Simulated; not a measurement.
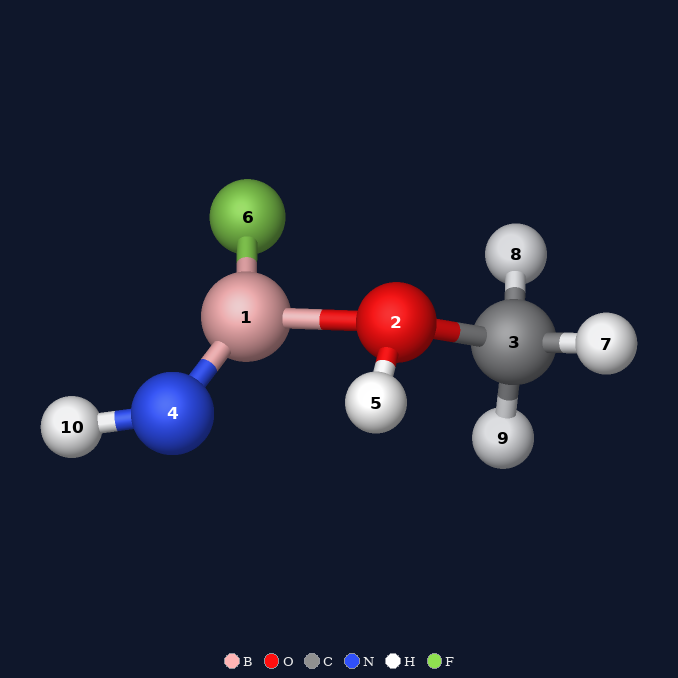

The geometry was computed by an optimisation with PBE0-D4/def2-TZVP.

Question: What is the geometry at B1?

Answer: B1 has 3 neighbours (O2 at 1.59, N4 at 1.32, F6 at 1.34 Å); the arrangement is trigonal planar.

Question: How are the neighbours of atom 4 arranged?

Answer: N4 has 2 neighbours (B1 at 1.32, H10 at 1.01 Å); the arrangement is bent.

Question: How are the neighbours of atom 3 arranged?

Answer: C3 has 4 neighbours (O2 at 1.44, H7 at 1.09, H8 at 1.09, H9 at 1.09 Å); the arrangement is tetrahedral.

Question: Describe the coordination of atom 2.

Answer: O2 has 3 neighbours (B1 at 1.59, C3 at 1.44, H5 at 0.98 Å); the arrangement is trigonal pyramidal.

Question: What is the dihedral angle F6–B1–O2–C3?

Answer: 56° in size, that is gauche.

Run time: the PBE0-D4/def2-TZVP run behind this (10 atoms in its input) needed 29 s of wall time on 4 threads of Arm Neoverse V1. The host was shared with other jobs. The program was a development build.
